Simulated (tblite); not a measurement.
## Geometry relaxation of C₄H₉FO₄Si (part 1 of 3)

C₄H₉FO₄Si, computed with GFN2-xTB geometry optimisation, gas phase (tblite 0.8.0).

It belongs to a series of runs on one base structure; here: H on Si replaced by OCOCH3.

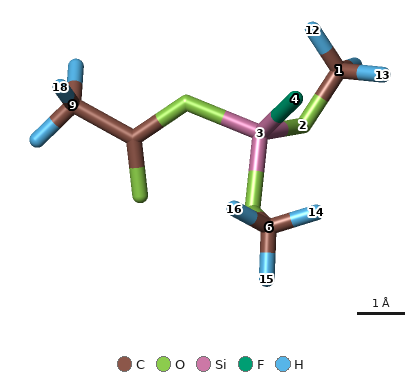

The input geometry (stick view, seen at a tilt; atoms are numbered from 1 in the order of the input). Bond lengths as drawn: C–C 1.49 Å, C–H 1.09 to 1.13 Å, C–O 1.25 to 1.41 Å, F–Si 1.70 Å and O–Si 1.71 to 1.73 Å.

### Input
```
{"job": {"kind": "relax", "xc": "GFN2-xTB", "basis": "xTB"}, "charge": 0, "multiplicity": 1}
C     -2.229400    -2.177400    -0.124200
O     -1.488100    -1.264600    -0.904500
Si    -0.745000    -0.051500     0.040200
F     -1.632300     0.304700     1.440700
O     -0.636400     1.360000    -0.945900
C     -1.149700     2.473900    -0.312100
O      0.865800    -0.445200     0.522300
C      2.009300    -0.016900    -0.158700
C      3.323600    -0.452800     0.385300
O      1.872900     0.686400    -1.185600
H     -2.421500    -3.039300    -0.814300
H     -1.683400    -2.498100     0.775300
H     -3.230500    -1.761900     0.179700
H     -2.187200     2.315300     0.003600
H     -1.136800     3.304800    -1.055600
H     -0.494500     2.795600     0.547800
H      4.102700    -0.008200    -0.255000
H      3.481800     0.028300     1.391000
H      3.368800    -1.543700     0.462500
```

The first line tells a small driver script what to run in tblite; the rest is the geometry in Å.

Machine: 1 CPU thread, shared host.

Launched with:
```bash
OMP_NUM_THREADS=1 python <driver script> task.json out
```

### Output
```
step      E/eV     max force
  0    -980.44374    4.295
  1    -980.95435    5.856
  2    -981.29438    1.481
  3    -981.41190    0.880
  4    -981.47174    0.463
  5    -981.49311    0.459
  6    -981.56313    0.514
  7    -981.57892    0.386
  8    -981.60746    0.383
  9    -981.63036    0.514
 10    -981.65940    0.487
 11    -981.68451    0.430
 12    -981.70902    0.421
 13    -981.73107    0.546
 14    -981.74845    0.472
 15    -981.75897    0.225
 16    -981.76686    0.220
 17    -981.77404    0.240
 18    -981.78005    0.292
 19    -981.78513    0.233
 20    -981.78996    0.186
 21    -981.79500    0.214
 22    -981.79941    0.196
 23    -981.80235    0.135
 24    -981.80443    0.140
 25    -981.80636    0.120
 26    -981.80824    0.155
 27    -981.81009    0.127
 28    -981.81208    0.116
 29    -981.81462    0.129
 30    -981.81758    0.180
 31    -981.82106    0.220
 32    -981.82402    0.146
 33    -981.82724    0.130
 34    -981.82891    0.159
 35    -981.83264    0.198
 36    -981.83639    0.168
 37    -981.84001    0.137
 38    -981.84381    0.135
 39    -981.84838    0.163
 40    -981.85336    0.162
 41    -981.85770    0.165
 42    -981.86127    0.166
 43    -981.86474    0.184
 44    -981.86844    0.172
 45    -981.87369    0.120
 46    -981.87648    0.114
 47    -981.87955    0.113
 48    -981.88290    0.134
 49    -981.88748    0.148
 50    -981.89189    0.161
 51    -981.89490    0.155
 52    -981.89658    0.144
 53    -981.89872    0.147
 54    -981.90138    0.127
 55    -981.90442    0.172
 56    -981.90769    0.162
 57    -981.91121    0.167
 58    -981.91469    0.167
 59    -981.91857    0.147
 60    -981.92142    0.175
 61    -981.92362    0.140
 62    -981.92559    0.122
 63    -981.92818    0.145
 64    -981.93195    0.186
 65    -981.93681    0.255
 66    -981.94197    0.239
 67    -981.93997    0.449
 68    -981.94855    0.116
 69    -981.95041    0.097
 70    -981.95316    0.163
 71    -981.95414    0.123
 72    -981.95539    0.060
 73    -981.95589    0.048
 74    -981.95612    0.049
 75    -981.95639    0.046
 76    -981.95675    0.047
 77    -981.95715    0.041
 78    -981.95744    0.034
 79    -981.95767    0.039
 80    -981.95795    0.040
 81    -981.95837    0.049
 82    -981.95897    0.059
 83    -981.95969    0.086
 84    -981.96055    0.102
 85    -981.96179    0.118
 86    -981.96385    0.126
 87    -981.96691    0.162
 88    -981.97076    0.144
 89    -981.97356    0.417
 90    -981.97693    0.199
 91    -981.98006    0.226
 92    -981.98555    0.367
 93    -981.98800    0.140
 94    -981.99123    0.120
 95    -981.99350    0.325
 96    -981.99555    0.100
 97    -981.99681    0.108
 98    -981.99870    0.070
 99    -981.99955    0.091
100    -982.00090    0.070
101    -982.00214    0.094
102    -982.00339    0.179
103    -982.00483    0.116
104    -982.00735    0.144
105    -982.01009    0.100
106    -982.01385    0.228
107    -982.01656    0.171
108    -982.01847    0.170
109    -982.02039    0.084
110    -982.02237    0.088
111    -982.02390    0.068
112    -982.02475    0.070
113    -982.02564    0.076
114    -982.02661    0.136
115    -982.02797    0.104
116    -982.02987    0.139
117    -982.03286    0.144
118    -982.03598    0.099
119    -982.03829    0.234
120    -982.03908    0.290
121    -982.04130    0.161
122    -982.04266    0.118
123    -982.04472    0.095
124    -982.04621    0.188
125    -982.04750    0.115
126    -982.04839    0.157
127    -982.05021    0.129
128    -982.05083    0.117
129    -982.05172    0.126
130    -982.05276    0.147
131    -982.05372    0.123
132    -982.05454    0.100
133    -982.05521    0.069
134    -982.05580    0.061
135    -982.05632    0.058
136    -982.05683    0.075
137    -982.05727    0.045
138    -982.05761    0.041
139    -982.05785    0.036
140    -982.05822    0.051
141    -982.05867    0.046
142    -982.05911    0.043
143    -982.05939    0.034
144    -982.05959    0.028
145    -982.05978    0.030
146    -982.05999    0.023
147    -982.06014    0.020
148    -982.06022    0.021
149    -982.06029    0.021
150    -982.06036    0.030
151    -982.06044    0.020
152    -982.06051    0.024
153    -982.06057    0.015
154    -982.06061    0.014
155    -982.06066    0.016
156    -982.06072    0.019
157    -982.06078    0.023
158    -982.06087    0.025
159    -982.06100    0.029
160    -982.06119    0.036
161    -982.06142    0.035
162    -982.06161    0.028
163    -982.06170    0.021
164    -982.06174    0.017
165    -982.06176    0.011
166    -982.06179    0.013
167    -982.06182    0.014
168    -982.06190    0.026
169    -982.06206    0.051
170    -982.06237    0.078
171    -982.06284    0.097
172    -982.06352    0.084
173    -982.06427    0.059
174    -982.06473    0.041
175    -982.06262    0.259
176    -982.06509    0.057
177    -982.06524    0.050
178    -982.06552    0.033
179    -982.06570    0.057
180    -982.06580    0.027
181    -982.06588    0.013
182    -982.06593    0.011
183    -982.06598    0.011
184    -982.06601    0.011
185    -982.06604    0.013
186    -982.06606    0.010
```

### Trajectory as extended XYZ (Å, eV, eV/Å), 25 of the 187 frames kept, from step=0 to step=186
```
19
Properties=species:S:1:pos:R:3:forces:R:3 step=0 energy=-980.44374
C    -2.2294   -2.1774   -0.1242   -1.0530  -1.0020  -0.5480
O    -1.4881   -1.2646   -0.9045    1.0320   2.0340   2.3860
Si   -0.7450   -0.0515    0.0402    0.5960   0.7960  -1.9090
F    -1.6323    0.3047    1.4407    1.3310  -0.6850  -1.7610
O    -0.6364    1.3600   -0.9459   -0.5010  -3.0500   1.9100
C    -1.1497    2.4739   -0.3121    0.1040   2.1020   0.0220
O     0.8658   -0.4452    0.5223   -0.2650   0.4590  -0.6780
C     2.0093   -0.0169   -0.1587   -2.1370   2.0460  -3.1130
C     3.3236   -0.4528    0.3853    0.1890   0.8580   0.8150
O     1.8729    0.6864   -1.1856    0.9150  -2.3780   3.3820
H    -2.4215   -3.0393   -0.8143    0.1430   0.4590   0.7250
H    -1.6834   -2.4981    0.7753   -0.2600  -0.0190  -0.3770
H    -3.2305   -1.7619    0.1797    0.9290  -0.2100  -0.2240
H    -2.1872    2.3153    0.0036    0.2490   0.2100   0.1760
H    -1.1368    3.3048   -1.0556   -0.0120  -0.4460   0.3970
H    -0.4945    2.7956    0.5478   -0.7460  -0.2950  -0.5920
H     4.1027   -0.0082   -0.2550   -0.3050  -0.5730   0.0800
H     3.4818    0.0283    1.3910   -0.3180  -0.7220  -0.7110
H     3.3688   -1.5437    0.4625    0.1080   0.4160   0.0200
19
Properties=species:S:1:pos:R:3:forces:R:3 step=8 energy=-981.60746
C    -2.2339   -2.2020   -0.1134    0.0860   0.0490  -0.0870
O    -1.4401   -1.2228   -0.7678    0.0940  -0.1590   0.0850
Si   -0.6460   -0.0373   -0.0344   -0.1290  -0.0860   0.1660
F    -1.4145    0.2034    1.3649    0.1980  -0.0170   0.2500
O    -0.7317    1.3223   -0.8738   -0.1820   0.0420   0.2010
C    -1.1827    2.5454   -0.3122    0.0130  -0.0700  -0.0260
O     0.8897   -0.4396    0.4556   -0.2730   0.1350  -0.2330
C     1.9769    0.0052   -0.1978   -0.0410   0.0290  -0.2100
C     3.2729   -0.4243    0.4213    0.0260  -0.0800  -0.1200
O     1.9086    0.6648   -1.1972    0.1170  -0.1710   0.2240
H    -2.3795   -3.0083   -0.8269   -0.0690  -0.0680  -0.0300
H    -1.7386   -2.5852    0.7819   -0.0580   0.0640  -0.0930
H    -3.1952   -1.7626    0.1652    0.0940  -0.0630  -0.0110
H    -2.2081    2.4381    0.0550    0.0870   0.1090  -0.1590
H    -1.1121    3.2782   -1.1100   -0.0900   0.1260   0.0450
H    -0.5511    2.8311    0.5323    0.0060   0.0670  -0.1160
H     4.0410   -0.0714   -0.2546    0.3270   0.1010   0.1330
H     3.3980   -0.0188    1.4222   -0.0490   0.0470  -0.0730
H     3.3363   -1.5070    0.4822   -0.1550  -0.0570   0.0550
19
Properties=species:S:1:pos:R:3:forces:R:3 step=16 energy=-981.76686
C    -2.2205   -2.2496   -0.1337    0.0190   0.0860   0.0320
O    -1.3416   -1.2941   -0.6919   -0.0780   0.0470   0.0270
Si   -0.6573   -0.0365    0.0316    0.0000  -0.0380   0.0270
F    -1.1382    0.1027    1.5666   -0.1120   0.0190  -0.0120
O    -0.9326    1.3164   -0.7810   -0.0530  -0.0190   0.0960
C    -1.2312    2.6252   -0.3284   -0.0250  -0.1090   0.0150
O     0.9105   -0.4268    0.3196   -0.0330   0.1730  -0.1170
C     2.0118    0.0082   -0.2976    0.0900   0.0440  -0.0510
C     3.2457   -0.4486    0.4194    0.1260  -0.0180   0.0440
O     1.9991    0.6787   -1.2887   -0.0180  -0.0110   0.0490
H    -2.3846   -3.0300   -0.8784    0.0280   0.0960   0.0360
H    -1.7854   -2.6772    0.7707   -0.0170  -0.0620  -0.0420
H    -3.1649   -1.7732    0.1311   -0.0580  -0.0510  -0.0460
H    -2.2614    2.6451    0.0333    0.0310   0.0840   0.0310
H    -1.1250    3.3148   -1.1680    0.0380  -0.1660  -0.0060
H    -0.5586    2.9289    0.4768   -0.0380  -0.0370  -0.0550
H     4.1209   -0.1240   -0.1245    0.1790  -0.0130  -0.1270
H     3.2718   -0.0221    1.4161   -0.0850   0.0460   0.1200
H     3.2318   -1.5285    0.5195    0.0060  -0.0730  -0.0210
19
Properties=species:S:1:pos:R:3:forces:R:3 step=23 energy=-981.80235
C    -2.2282   -2.2531   -0.1347   -0.0350  -0.0430  -0.0210
O    -1.3380   -1.2908   -0.6447    0.0260  -0.0090   0.0060
Si   -0.6575   -0.0388    0.0819   -0.0130   0.0300  -0.0110
F    -1.0900    0.0669    1.6333    0.0150  -0.0170  -0.0090
O    -1.0607    1.2888   -0.7081   -0.0770  -0.0310   0.0110
C    -1.2598    2.6299   -0.3284    0.0220   0.0280  -0.0140
O     0.9342   -0.3658    0.2614    0.0450   0.0530   0.0470
C     2.0596    0.0341   -0.3428    0.0310  -0.0060   0.0150
C     3.2635   -0.4519    0.4149   -0.0060  -0.0440   0.0680
O     2.0801    0.7007   -1.3334   -0.0260   0.0720  -0.0790
H    -2.3738   -3.0063   -0.9071    0.0010  -0.0090  -0.0630
H    -1.8138   -2.7273    0.7557   -0.0340   0.0280   0.0280
H    -3.1871   -1.7960    0.1112   -0.0090   0.0070   0.0360
H    -2.2792    2.7587    0.0426    0.0130  -0.0130  -0.0130
H    -1.1116    3.2457   -1.2153   -0.0010  -0.0100  -0.0140
H    -0.5614    2.9428    0.4479    0.0400  -0.0450   0.0020
H     4.1903   -0.1718   -0.0773   -0.0950   0.0600  -0.0160
H     3.2128   -0.0263    1.4131    0.1090   0.0490   0.0620
H     3.2107   -1.5301    0.5221   -0.0050  -0.0980  -0.0340
19
Properties=species:S:1:pos:R:3:forces:R:3 step=31 energy=-981.82106
C    -2.2404   -2.2612   -0.1463   -0.0530  -0.0750   0.0160
O    -1.3061   -1.3150   -0.5935    0.0850  -0.0150  -0.0790
Si   -0.6678   -0.0350    0.1142   -0.0880   0.0240  -0.0030
F    -1.0210    0.0178    1.6863   -0.0360   0.0230   0.0540
O    -1.2438    1.2493   -0.6399    0.0040  -0.0180  -0.0380
C    -1.2750    2.6221   -0.3414    0.0280   0.0970   0.0260
O     0.9397   -0.2531    0.2464    0.0830  -0.1000   0.1780
C     2.0887    0.0759   -0.3460   -0.0320  -0.0280   0.0460
C     3.2682   -0.4563    0.4256   -0.0290   0.0440   0.0070
O     2.1493    0.7188   -1.3504    0.0160   0.1310  -0.1500
H    -2.3741   -2.9830   -0.9504   -0.0050  -0.0460  -0.0200
H    -1.8716   -2.7661    0.7456    0.0330  -0.0540   0.0460
H    -3.2019   -1.8065    0.0925    0.0050   0.1270  -0.0400
H    -2.2676    2.8652    0.0390   -0.0290   0.0580   0.0400
H    -1.0914    3.1869   -1.2560    0.0120  -0.0840  -0.0560
H    -0.5284    2.9038    0.4013    0.0190  -0.0580   0.0150
H     4.1937   -0.1767   -0.0668    0.0050  -0.0230  -0.0500
H     3.2503   -0.0393    1.4303   -0.0240  -0.0390   0.0070
H     3.1895   -1.5384    0.5023    0.0090   0.0350   0.0020
19
Properties=species:S:1:pos:R:3:forces:R:3 step=39 energy=-981.84838
C    -2.2374   -2.2608   -0.1653   -0.0010   0.0050   0.0520
O    -1.2371   -1.3681   -0.5960    0.1230  -0.0300   0.0050
Si   -0.6862   -0.0524    0.1291   -0.0440   0.0690   0.0130
F    -1.1049    0.0320    1.6870   -0.0270  -0.0720  -0.0310
O    -1.3021    1.2089   -0.6427    0.0020   0.0060   0.0560
C    -1.2504    2.5885   -0.3499    0.0220   0.0420  -0.0200
O     0.9265   -0.1945    0.3554    0.0500  -0.1000   0.1120
C     2.0563    0.1119   -0.2880   -0.0230   0.0050  -0.0160
C     3.2749   -0.4333    0.4108   -0.0600   0.0010   0.0030
O     2.0780    0.7494   -1.2989   -0.0070   0.1140  -0.1160
H    -2.4052   -2.9992   -0.9511    0.0560   0.1180  -0.0180
H    -1.9062   -2.7659    0.7413   -0.0340  -0.0600   0.0570
H    -3.1617   -1.7264    0.0485   -0.0630  -0.0110  -0.0300
H    -2.2163    2.9055    0.0556    0.0640  -0.0750  -0.0340
H    -1.0570    3.1252   -1.2819    0.0380  -0.0560   0.0860
H    -0.4713    2.8113    0.3809   -0.0110   0.0410  -0.0910
H     4.1679   -0.1456   -0.1382   -0.0440  -0.0220   0.0290
H     3.3248   -0.0616    1.4310   -0.0440   0.0670  -0.0110
H     3.1976   -1.5156    0.4648    0.0040  -0.0450  -0.0450
```

Run time: the GFN2-xTB geometry optimisation behind this (19 atoms in its input) needed 1.7 s of wall time on one thread of Arm Neoverse V1, with a peak memory of 0.18 GiB. The machine was shared, so the time is rough.
